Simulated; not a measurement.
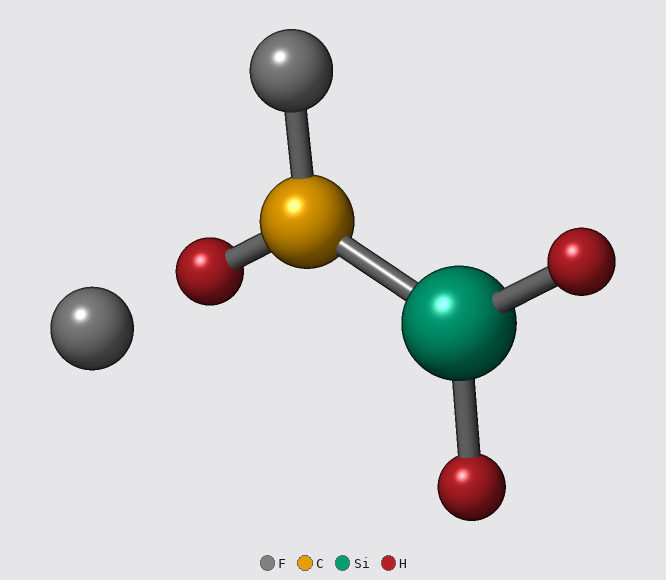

State: charge −1, singlet. Computed geometry: PBE0-D4/def2-TZVPD optimisation. No frequency run is at hand to confirm it as a minimum. Properties computed with RKS PBE0-D4/def2-TZVPPD.

Predict the main results.

The species is CH₃F₂Si⁻.
- HOMO energy (Kohn–Sham orbital): −1.80 eV
- dispersion correction: −10.0 kJ/mol

The PBE0-D4/def2-TZVPPD run behind this (7 atoms in its input) needed 2.7 s on 2 threads of Arm Neoverse V2. The host was shared, and the program was a development build.
